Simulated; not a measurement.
**Molecular dynamics of BNH$_{3}$ClO (part 1 of 4)**

- system: BNH$_{3}$ClO
- method: RKS BHLYP-D4/6-31G

It belongs to a series of runs on one base structure; here: dynamics from the start. Figures and captions count atoms from 1; the log counts them from 0 in places.

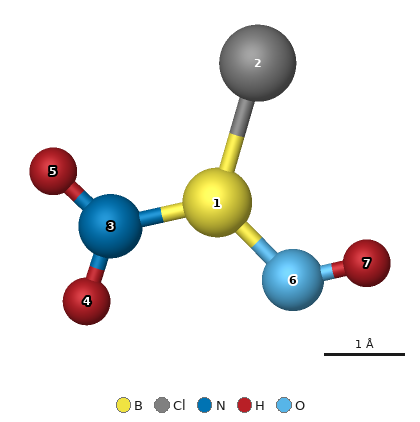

Figure 1. The starting structure (ball-and-stick view, seen on its broad side; atoms are numbered from 1 in the order of the input).

**Input file**
```yaml
crystal:
  periodic: [false, false, false]
  atoms:
    - { symbol: B, position_ang: [0.080074, -0.095605, -0.101488] }
    - { symbol: Cl, position_ang: [-0.102935, 0.540208, 1.614773] }
    - { symbol: "N", position_ang: [1.306479, 0.015499, -0.73477] }
    - { symbol: H, position_ang: [1.430308, -0.323156, -1.667967] }
    - { symbol: H, position_ang: [2.109392, 0.428793, -0.309701] }
    - { symbol: O, position_ang: [-0.992105, -0.668662, -0.719387] }
    - { symbol: H, position_ang: [-1.838214, -0.743777, -0.277961] }
basis:
  gaussian: { orbitals: "6-31G" }
hamiltonian:
  xc: { name: BHLYP }
  dispersion: d4
md:
  timestep: 0.5
  n_steps: 250
  ensemble: nve
  temperature: 1000.0
  initial_velocities: maxwell_boltzmann
  seed: 27680
```

Machine: 1 thread of Intel Xeon @ 2.90GHz (Ice Lake), 192 GiB of memory available, shared host.

Launched with:
```bash
dft run input.yaml --threads 1 --pin off --max-ram 2048MiB --backend cpu --events-out ev --progress --plain --runs-dir out
```

**The program's output**
```
Engine: dft, x86_64-unknown-linux-gnu
Functional definition: BHLYP
  parameter a = 0.5
  exchange = (1 - a)*b88_x + a*exact_x
  correlation = lyp_c
615 factors; integrals over basis functions are off by at most 1.6e-4 eV
mean field evaluation 1: about -16779.2109 eV, gradient 5.1e1 eV
mean field evaluation 2: about -16779.2791 eV, gradient 5.1e1 eV
mean field evaluation 4: about -16784.1057 eV, gradient 1.4e0 eV
mean field evaluation 8: about -16784.1957 eV, gradient 2.7e-2 eV
mean field -16784.19567440 eV, -616.8078142979 hartree, gradient 4.1e-5 eV, S^2 0.000000; 0 other end points of the search recorded, 0 dependent functions left out
the calculation of the forces begins
reference -16784.19580150 eV, -616.8078189686 hartree; 20, 20 occupied and 26, 26 virtual orbitals, 615 factors
md step     0: t =     0.00 fs  T =  1000.0 K  F+E_penalty+E_count = -16784.33468631 eV  E_kin = 0.646300 eV  conserved = -16783.68838631 eV  (23 SCF iters)
these checks for a lower state are left out or cut short: starts, cluster_reference, orbital_swaps, neighbouring_geometries, increment
615 factors; integrals over basis functions are off by at most 1.6e-4 eV
mean field evaluation 16: about -16784.0846 eV, gradient 8.1e-3 eV
mean field -16784.17094877 eV, -616.8069056478 hartree, gradient 1.2e-5 eV, S^2 0.000000; 0 other end points of the search recorded, 0 dependent functions left out
the calculation of the forces begins
reference -16784.17107586 eV, -616.8069103179 hartree; 20, 20 occupied and 26, 26 virtual orbitals, 615 factors
md step     1: t =     0.50 fs  T =   962.9 K  F+E_penalty+E_count = -16784.31014144 eV  E_kin = 0.622328 eV  conserved = -16783.68781375 eV  (31 SCF iters, 3 dispersion substeps)
[... from here on the SCF iterations and repeated set-up lines of each step are left out, up to the last step ...]
md step     2: t =     1.00 fs  T =   865.8 K  F+E_penalty+E_count = -16784.24567755 eV  E_kin = 0.559585 eV  conserved = -16783.68609259 eV  (30 SCF iters, 3 dispersion substeps)
md step     3: t =     1.50 fs  T =   748.8 K  F+E_penalty+E_count = -16784.16805165 eV  E_kin = 0.483950 eV  conserved = -16783.68410211 eV  (32 SCF iters, 3 dispersion substeps)
md step     4: t =     2.00 fs  T =   657.2 K  F+E_penalty+E_count = -16784.10776145 eV  E_kin = 0.424748 eV  conserved = -16783.68301314 eV  (32 SCF iters, 3 dispersion substeps)
md step     5: t =     2.50 fs  T =   616.1 K  F+E_penalty+E_count = -16784.08159472 eV  E_kin = 0.398201 eV  conserved = -16783.68339383 eV  (32 SCF iters, 3 dispersion substeps)
md step     6: t =     3.00 fs  T =   618.0 K  F+E_penalty+E_count = -16784.08417616 eV  E_kin = 0.399426 eV  conserved = -16783.68475009 eV  (31 SCF iters, 3 dispersion substeps)
md step     7: t =     3.50 fs  T =   632.4 K  F+E_penalty+E_count = -16784.09485222 eV  E_kin = 0.408718 eV  conserved = -16783.68613425 eV  (30 SCF iters, 3 dispersion substeps)
md step     8: t =     4.00 fs  T =   626.3 K  F+E_penalty+E_count = -16784.09171842 eV  E_kin = 0.404778 eV  conserved = -16783.68694006 eV  (30 SCF iters, 3 dispersion substeps)
md step     9: t =     4.50 fs  T =   579.5 K  F+E_penalty+E_count = -16784.06152456 eV  E_kin = 0.374535 eV  conserved = -16783.68698953 eV  (30 SCF iters, 3 dispersion substeps)
md step    10: t =     5.00 fs  T =   490.7 K  F+E_penalty+E_count = -16784.00334500 eV  E_kin = 0.317114 eV  conserved = -16783.68623115 eV  (30 SCF iters, 3 dispersion substeps)
md step    11: t =     5.50 fs  T =   378.8 K  F+E_penalty+E_count = -16783.92953031 eV  E_kin = 0.244798 eV  conserved = -16783.68473239 eV  (30 SCF iters, 3 dispersion substeps)
md step    12: t =     6.00 fs  T =   279.8 K  F+E_penalty+E_count = -16783.86385702 eV  E_kin = 0.180814 eV  conserved = -16783.68304282 eV  (30 SCF iters, 3 dispersion substeps)
md step    13: t =     6.50 fs  T =   232.3 K  F+E_penalty+E_count = -16783.83232339 eV  E_kin = 0.150111 eV  conserved = -16783.68221245 eV  (31 SCF iters, 3 dispersion substeps)
md step    14: t =     7.00 fs  T =   254.5 K  F+E_penalty+E_count = -16783.84740838 eV  E_kin = 0.164485 eV  conserved = -16783.68292318 eV  (24 SCF iters, 3 dispersion substeps)
md step    15: t =     7.50 fs  T =   330.5 K  F+E_penalty+E_count = -16783.89828694 eV  E_kin = 0.213584 eV  conserved = -16783.68470312 eV  (24 SCF iters, 3 dispersion substeps)
md step    16: t =     8.00 fs  T =   419.6 K  F+E_penalty+E_count = -16783.95763554 eV  E_kin = 0.271200 eV  conserved = -16783.68643558 eV  (31 SCF iters, 3 dispersion substeps)
md step    17: t =     8.50 fs  T =   480.9 K  F+E_penalty+E_count = -16783.99820003 eV  E_kin = 0.310836 eV  conserved = -16783.68736452 eV  (31 SCF iters, 3 dispersion substeps)
md step    18: t =     9.00 fs  T =   491.5 K  F+E_penalty+E_count = -16784.00497934 eV  E_kin = 0.317664 eV  conserved = -16783.68731493 eV  (31 SCF iters, 3 dispersion substeps)
md step    19: t =     9.50 fs  T =   452.5 K  F+E_penalty+E_count = -16783.97883637 eV  E_kin = 0.292471 eV  conserved = -16783.68636540 eV  (31 SCF iters, 3 dispersion substeps)
md step    20: t =    10.00 fs  T =   387.6 K  F+E_penalty+E_count = -16783.93528903 eV  E_kin = 0.250510 eV  conserved = -16783.68477945 eV  (31 SCF iters, 3 dispersion substeps)
md step    21: t =    10.50 fs  T =   334.7 K  F+E_penalty+E_count = -16783.89955309 eV  E_kin = 0.216308 eV  conserved = -16783.68324509 eV  (32 SCF iters, 3 dispersion substeps)
md step    22: t =    11.00 fs  T =   328.8 K  F+E_penalty+E_count = -16783.89528322 eV  E_kin = 0.212524 eV  conserved = -16783.68275971 eV  (32 SCF iters, 3 dispersion substeps)
md step    23: t =    11.50 fs  T =   380.4 K  F+E_penalty+E_count = -16783.92964736 eV  E_kin = 0.245822 eV  conserved = -16783.68382497 eV  (32 SCF iters, 3 dispersion substeps)
md step    24: t =    12.00 fs  T =   464.8 K  F+E_penalty+E_count = -16783.98627004 eV  E_kin = 0.300431 eV  conserved = -16783.68583868 eV  (32 SCF iters, 3 dispersion substeps)
md step    25: t =    12.50 fs  T =   536.4 K  F+E_penalty+E_count = -16784.03427145 eV  E_kin = 0.346702 eV  conserved = -16783.68756904 eV  (32 SCF iters, 3 dispersion substeps)
md step    26: t =    13.00 fs  T =   555.1 K  F+E_penalty+E_count = -16784.04681459 eV  E_kin = 0.358749 eV  conserved = -16783.68806583 eV  (31 SCF iters, 3 dispersion substeps)
md step    27: t =    13.50 fs  T =   508.8 K  F+E_penalty+E_count = -16784.01593647 eV  E_kin = 0.328842 eV  conserved = -16783.68709458 eV  (31 SCF iters, 3 dispersion substeps)
md step    28: t =    14.00 fs  T =   419.6 K  F+E_penalty+E_count = -16783.95635415 eV  E_kin = 0.271167 eV  conserved = -16783.68518702 eV  (32 SCF iters, 3 dispersion substeps)
md step    29: t =    14.50 fs  T =   330.5 K  F+E_penalty+E_count = -16783.89709721 eV  E_kin = 0.213633 eV  conserved = -16783.68346372 eV  (32 SCF iters, 3 dispersion substeps)
md step    30: t =    15.00 fs  T =   280.8 K  F+E_penalty+E_count = -16783.86443276 eV  E_kin = 0.181508 eV  conserved = -16783.68292521 eV  (32 SCF iters, 3 dispersion substeps)
md step    31: t =    15.50 fs  T =   283.7 K  F+E_penalty+E_count = -16783.86696151 eV  E_kin = 0.183344 eV  conserved = -16783.68361764 eV  (24 SCF iters, 3 dispersion substeps)
md step    32: t =    16.00 fs  T =   324.6 K  F+E_penalty+E_count = -16783.89454436 eV  E_kin = 0.209783 eV  conserved = -16783.68476136 eV  (32 SCF iters, 3 dispersion substeps)
md step    33: t =    16.50 fs  T =   377.1 K  F+E_penalty+E_count = -16783.92937183 eV  E_kin = 0.243716 eV  conserved = -16783.68565538 eV  (31 SCF iters, 3 dispersion substeps)
md step    34: t =    17.00 fs  T =   418.6 K  F+E_penalty+E_count = -16783.95669803 eV  E_kin = 0.270561 eV  conserved = -16783.68613686 eV  (32 SCF iters, 3 dispersion substeps)
md step    35: t =    17.50 fs  T =   436.2 K  F+E_penalty+E_count = -16783.96822048 eV  E_kin = 0.281913 eV  conserved = -16783.68630730 eV  (32 SCF iters, 3 dispersion substeps)
md step    36: t =    18.00 fs  T =   425.7 K  F+E_penalty+E_count = -16783.96130169 eV  E_kin = 0.275157 eV  conserved = -16783.68614485 eV  (32 SCF iters, 3 dispersion substeps)
md step    37: t =    18.50 fs  T =   392.9 K  F+E_penalty+E_count = -16783.93940032 eV  E_kin = 0.253938 eV  conserved = -16783.68546204 eV  (33 SCF iters, 3 dispersion substeps)
md step    38: t =    19.00 fs  T =   355.9 K  F+E_penalty+E_count = -16783.91429615 eV  E_kin = 0.230033 eV  conserved = -16783.68426272 eV  (32 SCF iters, 3 dispersion substeps)
md step    39: t =    19.50 fs  T =   343.3 K  F+E_penalty+E_count = -16783.90503944 eV  E_kin = 0.221889 eV  conserved = -16783.68315054 eV  (31 SCF iters, 3 dispersion substeps)
md step    40: t =    20.00 fs  T =   379.5 K  F+E_penalty+E_count = -16783.92837028 eV  E_kin = 0.245269 eV  conserved = -16783.68310100 eV  (32 SCF iters, 3 dispersion substeps)
md step    41: t =    20.50 fs  T =   464.4 K  F+E_penalty+E_count = -16783.98460025 eV  E_kin = 0.300121 eV  conserved = -16783.68447928 eV  (32 SCF iters, 3 dispersion substeps)
md step    42: t =    21.00 fs  T =   566.8 K  F+E_penalty+E_count = -16784.05276715 eV  E_kin = 0.366299 eV  conserved = -16783.68646797 eV  (31 SCF iters, 3 dispersion substeps)
md step    43: t =    21.50 fs  T =   642.1 K  F+E_penalty+E_count = -16784.10275695 eV  E_kin = 0.415010 eV  conserved = -16783.68774672 eV  (32 SCF iters, 3 dispersion substeps)
md step    44: t =    22.00 fs  T =   661.3 K  F+E_penalty+E_count = -16784.11494149 eV  E_kin = 0.427395 eV  conserved = -16783.68754652 eV  (31 SCF iters, 3 dispersion substeps)
md step    45: t =    22.50 fs  T =   628.0 K  F+E_penalty+E_count = -16784.09195087 eV  E_kin = 0.405853 eV  conserved = -16783.68609832 eV  (32 SCF iters, 3 dispersion substeps)
md step    46: t =    23.00 fs  T =   573.9 K  F+E_penalty+E_count = -16784.05534325 eV  E_kin = 0.370922 eV  conserved = -16783.68442161 eV  (31 SCF iters, 3 dispersion substeps)
md step    47: t =    23.50 fs  T =   536.6 K  F+E_penalty+E_count = -16784.03035358 eV  E_kin = 0.346773 eV  conserved = -16783.68358066 eV  (24 SCF iters, 3 dispersion substeps)
md step    48: t =    24.00 fs  T =   535.6 K  F+E_penalty+E_count = -16784.03001345 eV  E_kin = 0.346164 eV  conserved = -16783.68384906 eV  (31 SCF iters, 3 dispersion substeps)
md step    49: t =    24.50 fs  T =   566.3 K  F+E_penalty+E_count = -16784.05066451 eV  E_kin = 0.365995 eV  conserved = -16783.68466946 eV  (32 SCF iters, 3 dispersion substeps)
md step    50: t =    25.00 fs  T =   610.0 K  F+E_penalty+E_count = -16784.07962898 eV  E_kin = 0.394226 eV  conserved = -16783.68540254 eV  (32 SCF iters, 3 dispersion substeps)
md step    51: t =    25.50 fs  T =   648.2 K  F+E_penalty+E_count = -16784.10476925 eV  E_kin = 0.418920 eV  conserved = -16783.68584880 eV  (31 SCF iters, 3 dispersion substeps)
md step    52: t =    26.00 fs  T =   668.6 K  F+E_penalty+E_count = -16784.11820874 eV  E_kin = 0.432104 eV  conserved = -16783.68610484 eV  (31 SCF iters, 3 dispersion substeps)
md step    53: t =    26.50 fs  T =   664.5 K  F+E_penalty+E_count = -16784.11563433 eV  E_kin = 0.429441 eV  conserved = -16783.68619289 eV  (31 SCF iters, 3 dispersion substeps)
md step    54: t =    27.00 fs  T =   635.0 K  F+E_penalty+E_count = -16784.09628740 eV  E_kin = 0.410378 eV  conserved = -16783.68590922 eV  (31 SCF iters, 3 dispersion substeps)
md step    55: t =    27.50 fs  T =   589.1 K  F+E_penalty+E_count = -16784.06576458 eV  E_kin = 0.380715 eV  conserved = -16783.68504942 eV  (31 SCF iters, 3 dispersion substeps)
md step    56: t =    28.00 fs  T =   548.4 K  F+E_penalty+E_count = -16784.03827425 eV  E_kin = 0.354401 eV  conserved = -16783.68387354 eV  (32 SCF iters, 3 dispersion substeps)
md step    57: t =    28.50 fs  T =   539.5 K  F+E_penalty+E_count = -16784.03192217 eV  E_kin = 0.348667 eV  conserved = -16783.68325524 eV  (32 SCF iters, 3 dispersion substeps)
md step    58: t =    29.00 fs  T =   575.2 K  F+E_penalty+E_count = -16784.05571401 eV  E_kin = 0.371749 eV  conserved = -16783.68396520 eV  (32 SCF iters, 3 dispersion substeps)
md step    59: t =    29.50 fs  T =   639.2 K  F+E_penalty+E_count = -16784.09880518 eV  E_kin = 0.413098 eV  conserved = -16783.68570725 eV  (31 SCF iters, 3 dispersion substeps)
md step    60: t =    30.00 fs  T =   693.0 K  F+E_penalty+E_count = -16784.13514992 eV  E_kin = 0.447912 eV  conserved = -16783.68723814 eV  (30 SCF iters, 3 dispersion substeps)
md step    61: t =    30.50 fs  T =   702.9 K  F+E_penalty+E_count = -16784.14173908 eV  E_kin = 0.454264 eV  conserved = -16783.68747492 eV  (30 SCF iters, 3 dispersion substeps)
md step    62: t =    31.00 fs  T =   662.8 K  F+E_penalty+E_count = -16784.11470938 eV  E_kin = 0.428369 eV  conserved = -16783.68634085 eV  (30 SCF iters, 3 dispersion substeps)
md step    63: t =    31.50 fs  T =   597.1 K  F+E_penalty+E_count = -16784.07063128 eV  E_kin = 0.385875 eV  conserved = -16783.68475593 eV  (24 SCF iters, 3 dispersion substeps)
md step    64: t =    32.00 fs  T =   540.2 K  F+E_penalty+E_count = -16784.03297026 eV  E_kin = 0.349119 eV  conserved = -16783.68385174 eV  (31 SCF iters, 3 dispersion substeps)
md step    65: t =    32.50 fs  T =   512.8 K  F+E_penalty+E_count = -16784.01543313 eV  E_kin = 0.331441 eV  conserved = -16783.68399256 eV  (31 SCF iters, 3 dispersion substeps)
md step    66: t =    33.00 fs  T =   513.1 K  F+E_penalty+E_count = -16784.01624451 eV  E_kin = 0.331606 eV  conserved = -16783.68463886 eV  (31 SCF iters, 3 dispersion substeps)
md step    67: t =    33.50 fs  T =   526.6 K  F+E_penalty+E_count = -16784.02548457 eV  E_kin = 0.340352 eV  conserved = -16783.68513243 eV  (31 SCF iters, 3 dispersion substeps)
md step    68: t =    34.00 fs  T =   540.7 K  F+E_penalty+E_count = -16784.03478218 eV  E_kin = 0.349480 eV  conserved = -16783.68530225 eV  (33 SCF iters, 3 dispersion substeps)
md step    69: t =    34.50 fs  T =   549.4 K  F+E_penalty+E_count = -16784.04045762 eV  E_kin = 0.355099 eV  conserved = -16783.68535867 eV  (31 SCF iters, 3 dispersion substeps)
md step    70: t =    35.00 fs  T =   550.0 K  F+E_penalty+E_count = -16784.04099000 eV  E_kin = 0.355489 eV  conserved = -16783.68550123 eV  (32 SCF iters, 3 dispersion substeps)
md step    71: t =    35.50 fs  T =   539.4 K  F+E_penalty+E_count = -16784.03430761 eV  E_kin = 0.348629 eV  conserved = -16783.68567833 eV  (32 SCF iters, 3 dispersion substeps)
md step    72: t =    36.00 fs  T =   515.2 K  F+E_penalty+E_count = -16784.01856545 eV  E_kin = 0.332958 eV  conserved = -16783.68560773 eV  (32 SCF iters, 3 dispersion substeps)
md step    73: t =    36.50 fs  T =   481.2 K  F+E_penalty+E_count = -16783.99605206 eV  E_kin = 0.310986 eV  conserved = -16783.68506570 eV  (32 SCF iters, 3 dispersion substeps)
md step    74: t =    37.00 fs  T =   451.2 K  F+E_penalty+E_count = -16783.97588206 eV  E_kin = 0.291589 eV  conserved = -16783.68429273 eV  (31 SCF iters, 3 dispersion substeps)
md step    75: t =    37.50 fs  T =   442.3 K  F+E_penalty+E_count = -16783.96987782 eV  E_kin = 0.285852 eV  conserved = -16783.68402560 eV  (32 SCF iters, 3 dispersion substeps)
md step    76: t =    38.00 fs  T =   459.7 K  F+E_penalty+E_count = -16783.98186817 eV  E_kin = 0.297090 eV  conserved = -16783.68477786 eV  (32 SCF iters, 3 dispersion substeps)
md step    77: t =    38.50 fs  T =   486.9 K  F+E_penalty+E_count = -16784.00077787 eV  E_kin = 0.314705 eV  conserved = -16783.68607307 eV  (30 SCF iters, 3 dispersion substeps)
md step    78: t =    39.00 fs  T =   496.6 K  F+E_penalty+E_count = -16784.00775845 eV  E_kin = 0.320969 eV  conserved = -16783.68678977 eV  (31 SCF iters, 3 dispersion substeps)
md step    79: t =    39.50 fs  T =   473.3 K  F+E_penalty+E_count = -16783.99223276 eV  E_kin = 0.305891 eV  conserved = -16783.68634168 eV  (24 SCF iters, 3 dispersion substeps)
md step    80: t =    40.00 fs  T =   425.6 K  F+E_penalty+E_count = -16783.96030797 eV  E_kin = 0.275035 eV  conserved = -16783.68527317 eV  (31 SCF iters, 3 dispersion substeps)
md step    81: t =    40.50 fs  T =   375.3 K  F+E_penalty+E_count = -16783.92714580 eV  E_kin = 0.242554 eV  conserved = -16783.68459136 eV  (31 SCF iters, 3 dispersion substeps)
md step    82: t =    41.00 fs  T =   337.3 K  F+E_penalty+E_count = -16783.90264947 eV  E_kin = 0.217994 eV  conserved = -16783.68465572 eV  (32 SCF iters, 3 dispersion substeps)
md step    83: t =    41.50 fs  T =   311.0 K  F+E_penalty+E_count = -16783.88599427 eV  E_kin = 0.201002 eV  conserved = -16783.68499245 eV  (32 SCF iters, 3 dispersion substeps)
```

Timing: the BHLYP-D4/6-31G dynamics run behind this (7 atoms in its input) needed 7.6 min on one thread of Intel Xeon Platinum 8375C (Ice Lake). The machine was shared, so the time is rough. The program was a development build.
